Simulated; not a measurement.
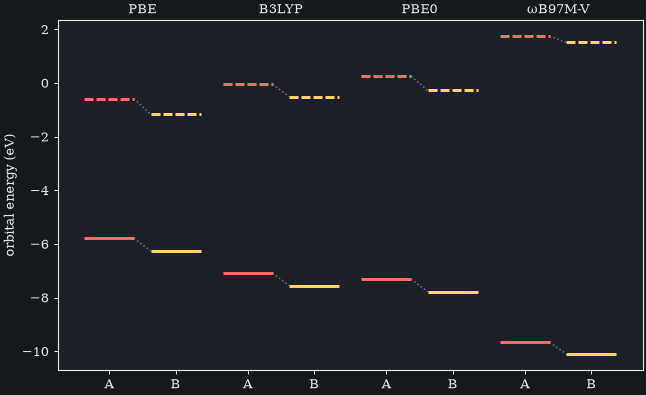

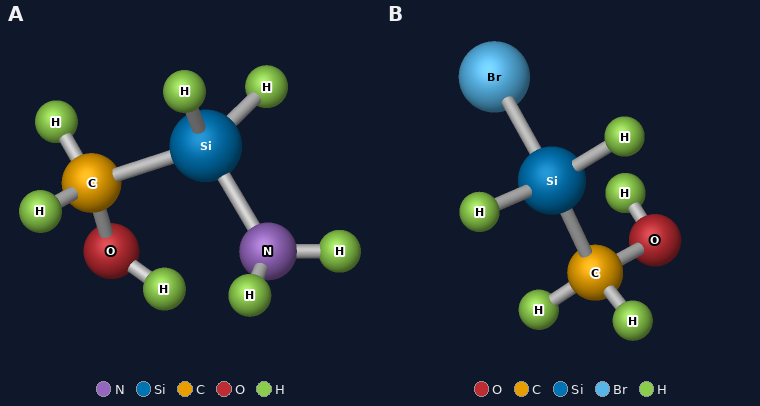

One change: A, CH₇NOSi (SMILES N[SiH2]CO), becomes B, CH₅BrOSi (SMILES OC[SiH2]Br). NH₂ on Si is replaced by Br. HOMO (solid) and LUMO (dashed) computed in def2-TZVPP at PBE0-D4/def2-TZVP geometries, both minima by their frequencies, gas phase. Empty levels above zero depend strongly on the basis.

**What does the change do to HOMO and LUMO?**

PBE: the HOMO falls by 0.47 eV, the LUMO falls by 0.58 eV, and the separation goes from 5.20 to 5.09 eV. B3LYP: the HOMO falls by 0.47 eV, the LUMO falls by 0.46 eV, and the separation goes from 7.04 to 7.05 eV. PBE0: the HOMO falls by 0.47 eV, the LUMO falls by 0.53 eV, and the separation goes from 7.56 to 7.50 eV. ωB97M-V: the HOMO falls by 0.44 eV, the LUMO falls by 0.24 eV, and the separation goes from 11.41 to 11.61 eV.

**Do the functionals agree on the effect?**

They agree on the direction for both levels; the HOMO shift lies between −0.47 and −0.44 eV and the LUMO shift between −0.58 and −0.24 eV, while the separations themselves differ by up to 6.5 eV between functionals.

Note: one conformer of each flexible molecule.
